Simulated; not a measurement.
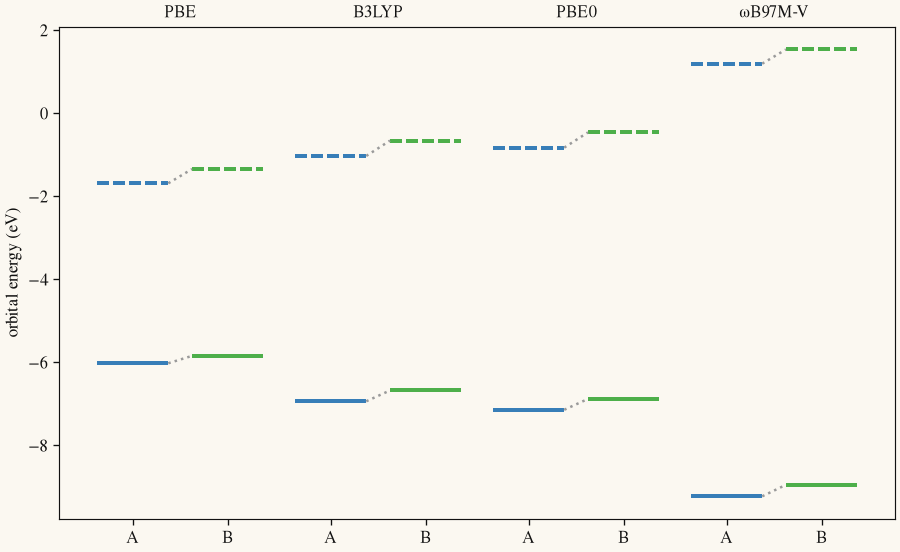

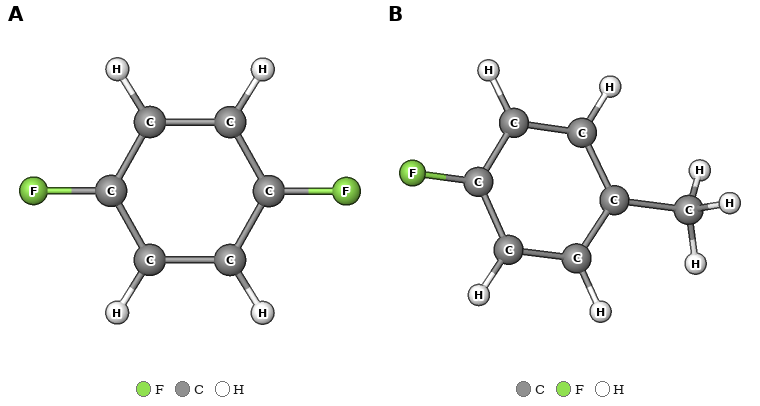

One change: A, C₆H₄F₂ (SMILES Fc1ccc(F)cc1), becomes B, C₇H₇F (SMILES Cc1ccc(F)cc1). F on C is replaced by CH₃. HOMO (solid) and LUMO (dashed) computed in def2-TZVPP at PBE0-D4/def2-TZVP geometries, both minima by their frequencies, gas phase. Empty levels above zero depend strongly on the basis.

What does the change do to HOMO and LUMO?

PBE: the HOMO rises by 0.18 eV, the LUMO rises by 0.34 eV, and the separation goes from 4.33 to 4.50 eV. B3LYP: the HOMO rises by 0.26 eV, the LUMO rises by 0.37 eV, and the separation goes from 5.91 to 6.02 eV. PBE0: the HOMO rises by 0.26 eV, the LUMO rises by 0.37 eV, and the separation goes from 6.31 to 6.42 eV. ωB97M-V: the HOMO rises by 0.28 eV, the LUMO rises by 0.34 eV, and the separation goes from 10.42 to 10.48 eV.

Do the functionals agree on the effect?

They agree on the direction for both levels; the HOMO shift lies between 0.18 and 0.28 eV and the LUMO shift between 0.34 and 0.37 eV, while the separations themselves differ by up to 6.1 eV between functionals.
